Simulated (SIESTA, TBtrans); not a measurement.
# Transport through 2,6-naphthalenedithiolate between adatoms on two Au(111) faces, 3 x 3 cell, part 2 of 2

Aim: how much does the transmission of 2,6-naphthalenedithiolate between adatoms on two Au(111) faces, 3 x 3 cell hang on the level of theory, and what does each level cost? The current runs along the third cell vector; the first and last atoms are layers of the leads.

SIESTA 5.4.2 and TBtrans 5.4.2; PBE, numerical atomic orbitals (DZP), PseudoDojo norm-conserving files converted to PSML; other levels are named step by step (the session's first sound run).

So far. Step 2 (One principal layer of the lead): SIESTA lists orbital radii in bohr. The longest on the lead's atoms, 6.13 bohr, is 3.24 Å, so two such orbitals overlap up to 6.49 Å; the nearest atoms of layers two apart are 9.78 Å apart. The projectors of the pseudopotentials let the Hamiltonian reach a little farther than the overlap. Step 3 (Self-consistent junction, 0 V, case PBE, DZP): This run is periodic; the leads' self-energies come in only at the next step.

### Step 4. T(E) at 0 V, case PBE, DZP

This step: PBE, numerical atomic orbitals (DZP), PseudoDojo norm-conserving files converted to PSML; Hamiltonian of the periodic cell between leads' self-energies (TBtrans 5.4.2).

With the Hamiltonian fixed, the transmission follows on an energy grid along the real axis; no further self-consistency is needed.

Contents of TBT.fdf:

```
TS.Voltage 0 eV
TBT.HS DEV.TSHS
%block TBT.k
  4 0 0 0.0
  0 4 0 0.0
  0 0 1 0.0
%endblock TBT.k
%block TBT.Contour.line
  from -1.02 eV to 1.02 eV
  delta 0.04 eV
  method mid-rule
%endblock TBT.Contour.line
TBT.T.Bulk true
TBT.DOS.Gf true
TBT.T.Eig 3
TBT.Elecs.Eta 0.0001 eV
%include DEV.fdf
```

Run with:

```sh
OMP_NUM_THREADS=1 mpirun -n 4 tbtrans TBT.fdf > dzp.tbt0.out
```

The log of the run:

```text
[set-up: chosen lines alone; mixer, timer, moment and ruler lines and repeats of a warning are left out throughout]
                           *  WELCOME TO TBtrans  *
reinit: Reading from file TBT.fdf
reinit: System Label: DEV
tbt: Number of transport k-points = 10
tbt: Electronic temperature (reference)             =  300.0000 K
tbt: No applied bias
tbt:           >> Electrodes <<
tbt: >> Left
tbt:   Chemical shift                               =    0.000000 eV
tbt:   Electronic temperature                       =  300.000000 K
tbt:   Electrode self-energy imaginary Eta          =  0.1000E-03 eV
tbt: >> Right
tbt:   Chemical shift                               =    0.000000 eV
tbt:   Electronic temperature                       =  300.000000 K
tbt:   Electrode self-energy imaginary Eta          =  0.1000E-03 eV
ts:              >> TBtrans contour <<
 Left principal cell is perfect!
 Right principal cell is perfect!
Region (38): [A]-device
  [ 28 -- 65 ]
  [ 1 -- 27 ]
  [ 28 -- 34 ]
  [ 66 -- 92 ]
  [ 48 -- 65 ]
Region (4): [TRI] device region
tbt: [memory] sum of electrode and sparse: 52.891 MB
tbt: Estimated file size of DEV.TBT.nc: 3.123 MB
[...]
Currents (ensure entire Fermi function window):
Left -> Right, V [V] / I [A]:  0.00000     V /  0.00000     A
Left -> Right, V [V] / P [W]:  0.00000     V /  0.00000     W
```

Run time: 29 min. Hardware: 4 MPI ranks of Arm Neoverse V1, shared host; peak memory 0.65 GiB.

Numbers from this step:

| Quantity | Value |
| --- | --- |
| transmission at the Fermi level | 0.5891 |
| open channels of the lead | 7.685 |
| conductance | 0.5729 G₀ |

One spin. Transmission against energy, zero at the Fermi level:

```
energy (eV)  transmission
     -1.000         0.878
     -0.880         0.461
     -0.760         0.346
     -0.640         0.918
     -0.520         0.259
     -0.400         0.134
     -0.280         0.196
     -0.160         0.503
     -0.080         0.933
     -0.040         0.820
      0.000         0.589
      0.040         0.356
      0.160         0.114
      0.280        0.0832
      0.400        0.0642
      0.520        0.0130
      0.640       0.00970
      0.760       0.00814
      0.880       0.00731
      1.000       0.00699
```

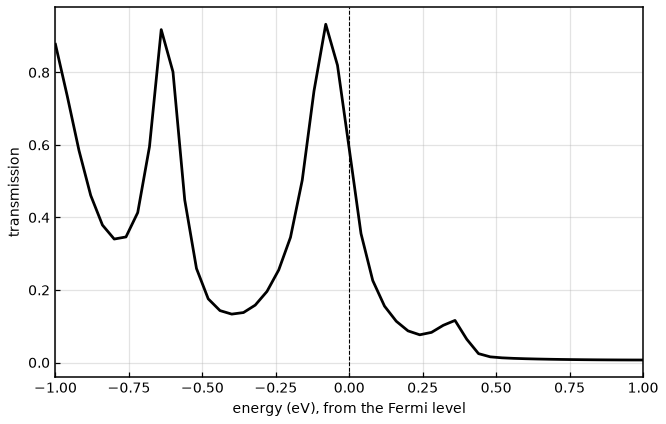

Transmission, plotted against energy.

At the mean Fermi level; k in fractions of b1, b2. Transmission by k:

```
   k1         k2  weight       t
-0.25   6.80e-18   0.125  0.6274
    0          0  0.0625  0.9994
  0.5  -1.36e-17  0.0625  0.4983
-0.25       0.25   0.125  0.4927
    0       0.25   0.125  0.6264
 0.25       0.25   0.125  0.6652
  0.5       0.25   0.125  0.5404
-0.25        0.5   0.125  0.5399
    0        0.5  0.0625  0.4969
  0.5        0.5  0.0625  0.4463
```

One spin. Open channels of the lead against energy, zero at the Fermi level:

```
energy (eV)  open channels of the lead
     -1.000                       5.69
     -0.800                       5.69
     -0.600                       5.81
     -0.400                       6.56
     -0.200                       7.68
      0.000                       7.68
      0.200                       7.68
      0.400                       7.31
      0.600                       7.31
      0.800                       7.31
      1.000                       7.31
```

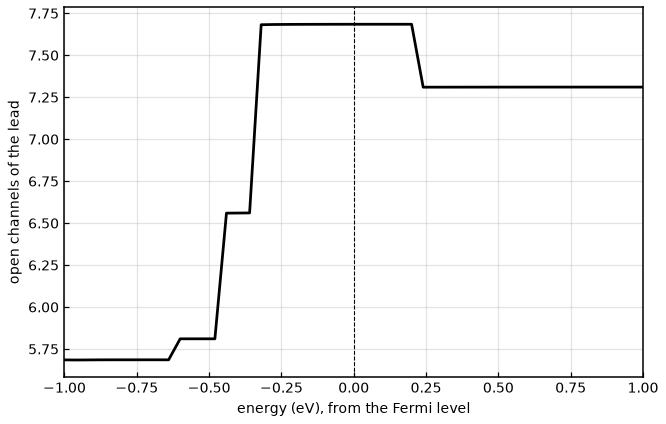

Open channels of the lead against energy.

Table of eigenchannel transmission by energy, zero at the Fermi level:

```
energy (eV)  channel 1  channel 2
     -1.000      0.878     6.1e-5
     -0.800      0.340     2.8e-4
     -0.600      0.801     5.2e-4
     -0.400      0.133     2.9e-4
     -0.200      0.345     1.3e-4
      0.000      0.589     3.7e-5
      0.200     0.0873     1.8e-5
      0.400     0.0642     1.1e-5
      0.600     0.0105     4.4e-6
      0.800    0.00779     3.2e-6
      1.000    0.00698     2.7e-6
```

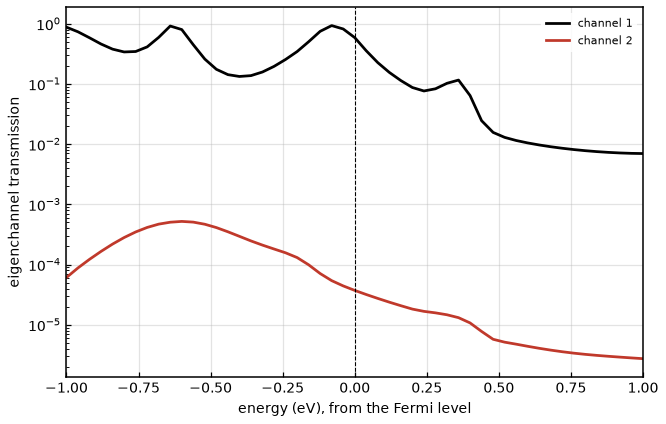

Eigenchannel transmission against energy.

The conductance is 0.573 G0. At the Fermi level one eigenchannel carries it, with T = 0.59 (means over the transverse mesh). By hand: With G0 = 2e²/h = 77.48 µS, G = 0.573 × 77.48 µS = 44.4 µS, a resistance of 22.5 kΩ a cell.

### Step 5. The junction at zero bias, case basis SZP

This step: PBE, numerical atomic orbitals (SZP), PseudoDojo norm-conserving files converted to PSML; periodic run of the junction (SIESTA 5.4.2).

Changed here: basis SZP. A smaller basis is cheaper as a rule and a larger one more complete; the conductance shows what that is worth. The electrode was run again at this level first.

Contents of DEV.fdf:

```
SystemLabel DEV
NumberOfAtoms 92
NumberOfSpecies 4
%block ChemicalSpeciesLabel
  1 79 Au
  2 16 S
  3 1 H
  4 6 C
%endblock ChemicalSpeciesLabel
LatticeConstant 1.0 Ang
%block LatticeVectors
  8.845906 0.000000 0.000000
  4.422953 7.660779 0.000000
  0.000000 0.000000 32.809873
%endblock LatticeVectors
AtomicCoordinatesFormat Ang
%block AtomicCoordinatesAndAtomicSpecies
  0.000000 0.000000 1.203775 1
  1.474318 2.553593 1.203775 1
  2.948635 5.107186 1.203775 1
  2.948635 0.000000 1.203775 1
  4.422953 2.553593 1.203775 1
  5.897271 5.107186 1.203775 1
  5.897271 0.000000 1.203775 1
  7.371588 2.553593 1.203775 1
  8.845906 5.107186 1.203775 1
  1.474318 0.851198 3.611326 1
  2.948635 3.404791 3.611326 1
  4.422953 5.958384 3.611326 1
  4.422953 0.851198 3.611326 1
  5.897271 3.404791 3.611326 1
  7.371588 5.958384 3.611326 1
  7.371588 0.851198 3.611326 1
  8.845906 3.404791 3.611326 1
  10.320223 5.958384 3.611326 1
  2.948635 1.702395 6.018877 1
  4.422953 4.255988 6.018877 1
  5.897271 6.809581 6.018877 1
  5.897271 1.702395 6.018877 1
  7.371588 4.255988 6.018877 1
  8.845906 6.809581 6.018877 1
  8.845906 1.702395 6.018877 1
  10.320223 4.255988 6.018877 1
  11.794541 6.809581 6.018877 1
  4.422953 2.553593 8.185672 1
  2.844355 3.028490 9.860450 2
  4.903204 4.223056 11.524733 3
[... 56 atom lines left out ...]
  5.897271 1.702395 31.606098 1
  7.371588 4.255988 31.606098 1
  8.845906 6.809581 31.606098 1
  8.845906 1.702395 31.606098 1
  10.320223 4.255988 31.606098 1
  11.794541 6.809581 31.606098 1
%endblock AtomicCoordinatesAndAtomicSpecies
XC.Functional GGA
XC.Authors PBE
PAO.BasisSize SZP
PAO.EnergyShift 0.01 Ry
PAO.SplitNorm 0.15
Mesh.Cutoff 300 Ry
ElectronicTemperature 300 K
Spin non-polarized
MaxSCFIterations 200
SCF.MustConverge true
SCF.DM.Tolerance 0.0001
SCF.H.Tolerance 0.001 eV
SCF.Mixer.Method Pulay
SCF.Mixer.Weight 0.05
SCF.Mixer.History 10
WriteMullikenPop 1
%block kgrid.MonkhorstPack
  4 0 0 0.0
  0 4 0 0.0
  0 0 2 0.0
%endblock kgrid.MonkhorstPack
%block TS.Elecs
  Left
  Right
%endblock TS.Elecs
%block TS.Elec.Left
  HS ELEC.TSHS
  chemical-potential Left
  semi-inf-direction -A3
  electrode-position 1
  bulk false
  Eta 0.0001 eV
  Out-of-core true
  tbt.Out-of-core false
%endblock TS.Elec.Left
%block TS.Elec.Right
  HS ELEC.TSHS
  chemical-potential Right
  semi-inf-direction +A3
  electrode-position end -1
  bulk false
  Eta 0.0001 eV
  Out-of-core true
  tbt.Out-of-core false
%endblock TS.Elec.Right
%block TS.ChemPots
  Left
  Right
%endblock TS.ChemPots
%block TS.ChemPot.Left
  mu V/2
  contour.eq
    begin
      C-Left
      T-Left
    end
%endblock TS.ChemPot.Left
%block TS.Contour.C-Left
  part circle
  from -130.0 eV + V/2 to -10 kT + V/2
  points 40
  method g-legendre
%endblock TS.Contour.C-Left
%block TS.Contour.T-Left
  part tail
  from prev to inf
  points 10
  method g-fermi
%endblock TS.Contour.T-Left
%block TS.ChemPot.Right
  mu -V/2
  contour.eq
    begin
      C-Right
      T-Right
    end
%endblock TS.ChemPot.Right
%block TS.Contour.C-Right
  part circle
  from -130.0 eV - V/2 to -10 kT - V/2
  points 40
  method g-legendre
%endblock TS.Contour.C-Right
%block TS.Contour.T-Right
  part tail
  from prev to inf
  points 10
  method g-fermi
%endblock TS.Contour.T-Right
TS.Elecs.Neglect.Principal true
TS.Contours.Eq.Pole 2.5 eV
%block TS.Contours.nEq
  neq
%endblock TS.Contours.nEq
%block TS.Contour.nEq.neq
  part line
  from -|V|/2 - 5 kT to |V|/2 + 5 kT
  delta 0.02 eV
  method mid-rule
%endblock TS.Contour.nEq.neq
SaveElectrostaticPotential true
DM.UseSaveDM true
SolutionMethod diagon
TS.HS.Save true
```

Run with:

```sh
OMP_NUM_THREADS=1 mpirun -n 4 siesta DEV.fdf > szp.scf0.out
```

The log of the run:

```text
[...]
initatomlists: Number of atoms, orbitals, and projectors:     92  1094  1996
siesta: k-grid: Number of k-points = 23
Attempting to read DM from file... Failed...
InitMesh: MESH = 80 x 80 x 360 = 2304000
[...]
iscf     Eharris(eV)        E_KS(eV)     FreeEng(eV)     dDmax    Ef(eV) dHmax(eV)
[...]
scf:   31  -300597.291726  -300597.291718  -300597.363477  0.000622 -2.928091  0.002331
   scf:   32  -300597.291713  -300597.291716  -300597.363479  0.000100 -2.928059  0.001864
   scf:   33  -300597.291707  -300597.291712  -300597.363480  0.000095 -2.928004  0.001098
   scf:   34  -300597.291708  -300597.291710  -300597.363481  0.000031 -2.928029  0.000558
[...]
SCF Convergence by DM+H criterion
max |DM_out - DM_in|         :     0.0000313111
max |H_out - H_in|      (eV) :     0.0005583697
SCF cycle converged after 34 iterations
siesta:         Total = -300597.291710
siesta:         Fermi =      -2.928029
dhscf: Vacuum level (max, mean) =    2.852826    2.094841 eV
Job completed
```

Wall time 24 min (4 MPI ranks); peak memory 1.5 GiB.

Numbers from this step:

| Property | Result |
| --- | --- |
| free energy | -300597.3635 eV |
| Fermi energy | -2.928 eV |
| orbitals | 1094 |

The largest force on an atom between the electrode layers is 2.9 eV/Å, so this geometry lies well off its minimum at this level.

### Step 6. Transmission at zero bias, case basis SZP

This step: PBE, numerical atomic orbitals (SZP), PseudoDojo norm-conserving files converted to PSML; Hamiltonian of the periodic cell between leads' self-energies (TBtrans 5.4.2).

TBT.fdf is that of step 4.

Run with:

```sh
OMP_NUM_THREADS=1 mpirun -n 4 tbtrans TBT.fdf > szp.tbt0.out
```

The log of the run:

```text
[set-up: chosen lines alone; mixer, timer, moment and ruler lines and repeats of a warning are left out throughout]
                           *  WELCOME TO TBtrans  *
reinit: Reading from file TBT.fdf
reinit: System Label: DEV
tbt: Number of transport k-points = 10
tbt: Electronic temperature (reference)             =  300.0000 K
tbt: No applied bias
tbt:           >> Electrodes <<
tbt: >> Left
tbt:   Chemical shift                               =    0.000000 eV
tbt:   Electronic temperature                       =  300.000000 K
[...]
tbt:   Electronic temperature                       =  300.000000 K
tbt:   Electrode self-energy imaginary Eta          =  0.1000E-03 eV
ts:              >> TBtrans contour <<
 Left principal cell is perfect!
 Right principal cell is perfect!
Region (38): [A]-device
  [ 28 -- 65 ]
  [ 1 -- 27 ]
  [ 28 -- 34 ]
  [ 66 -- 92 ]
  [ 48 -- 65 ]
Region (4): [TRI] device region
tbt: [memory] sum of electrode and sparse: 28.484 MB
tbt: Estimated file size of DEV.TBT.nc: 2.152 MB
[...]
Currents (ensure entire Fermi function window):
Left -> Right, V [V] / I [A]:  0.00000     V /  0.00000     A
Left -> Right, V [V] / P [W]:  0.00000     V /  0.00000     W
```

Elapsed: 9.7 min, on 4 MPI ranks; peak memory 0.4 GiB.

This step gave:

* transmission at the Fermi level: 0.3367
* conductance: 0.3714 G₀
* thermopower: 71.06 μV/K

One spin. The transmission by energy, zero at the Fermi level:

```
energy (eV)  transmission
     -1.000         0.664
     -0.880         0.502
     -0.760         0.368
     -0.640         0.740
     -0.600         0.966
     -0.520         0.380
     -0.400         0.171
     -0.280         0.270
     -0.160         0.814
     -0.120         0.944
     -0.040         0.534
      0.000         0.337
      0.040         0.207
      0.160        0.0790
      0.280        0.0850
      0.400        0.0383
      0.520        0.0118
      0.640       0.00921
      0.760       0.00814
      0.880       0.00777
      1.000       0.00800
```

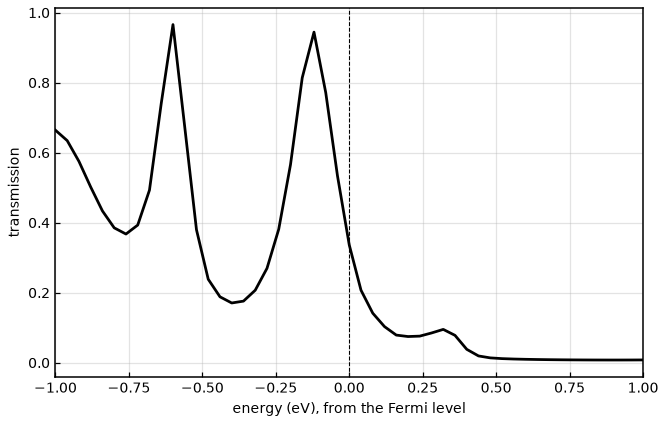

Transmission, plotted against energy.

The conductance is 0.371 G0, 0.65 times that of the case PBE, DZP. That is a thermal mean; T at the Fermi level itself gives 0.337 G0. At the Fermi level one eigenchannel carries it, with T = 0.34 (means over the transverse mesh).

### Step 7. Levels compared

This step: transmission of one junction over levels of basis, functional and code, with cost (SIESTA post-processed).

The levels are set side by side. They share one geometry, unless a row names other leads, so they differ by the settings that each row names.

Times from shared hosts. Ladder, by row:

```
    level  program  T at E_F, sum over listed spins  conductance (G0)  r.m.s. of T(E) from the first row  core-minutes, all zero-bias steps
 PBE, DZP  TBtrans                           0.5891            0.5729                                  0                              398.4
basis SZP  TBtrans                           0.3367            0.3714                             0.1104                                140
```

1e-10 stands for smaller values and for energies where a level's lead has no channel. Transmission against energy, zero at the Fermi level:

```
energy (eV)  PBE, DZP  basis SZP
     -1.000     0.878      0.664
     -0.800     0.341      0.385
     -0.640     0.918      0.740
     -0.600     0.802      0.966
     -0.400     0.134      0.171
     -0.200     0.345      0.566
     -0.120     0.749      0.944
     -0.080     0.933      0.772
      0.000     0.589      0.337
      0.200    0.0873     0.0748
      0.400    0.0642     0.0383
      0.600    0.0105    0.00980
      0.800   0.00780    0.00795
      1.000   0.00699    0.00800
```

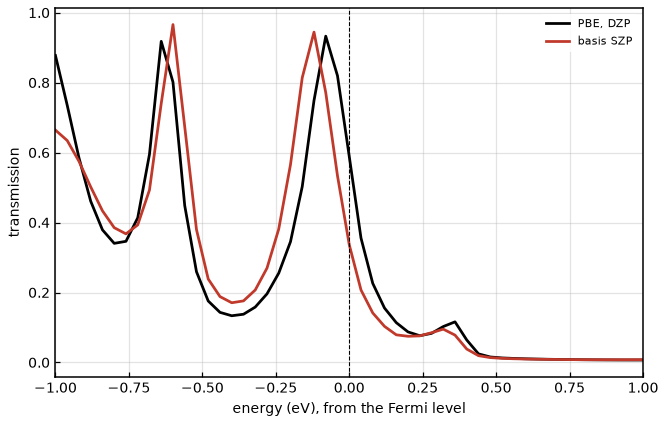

Transmission against energy.

### Step 8. Outcome

```yaml
conductance_pbe_dzp: 0.573 G₀
conductance_basis_szp: 0.371 G₀
```

In words: The conductance is 0.573 G0 by PBE, DZP and spans 0.371 (basis SZP) to 0.573 G0 (PBE, DZP) over the 2 levels of the ladder counted here; side tests aren't counted. So the choice matters moderately. Among rungs that give a conductance the cost spans 140 to 398 core-minutes on shared hosts, where costs within about 30 % count as alike and the number of cycles enters too; no other level comes within 10 % of the conductance by PBE, DZP. The geometry stands as built, unrelaxed; at zero bias the first case bears forces up to 2.6 eV/Å on atoms away from the electrode layers. Semilocal functionals misplace molecular levels, as a rule towards the Fermi level. The lower face lies in the electrode layer itself, so the junction's own Hamiltonian is kept there and the leads enter by their self-energies alone. The transverse mesh and the energy step were not refined, so the conductance is not shown to be converged. Spin-orbit coupling is left out. Of the session's 7 records, 1 is not shown: repeated electrode runs and relaxations, cycles of the same form as earlier ones, some side tests of settings, or summaries that rest on unsound runs.

[Logs are printed without paths, hosts, clocks, repeated set-up lines and the standing remarks that a program may print on its own settings, such as how far it seeks lower states.]

[Hosts, paths, dates, database ids (printed as entryN), source tags and the programs' standing remarks are cut or masked in the printed files.]

[The hand estimate by Mott's formula is printed only where it lies within 25 % of the full integral.]
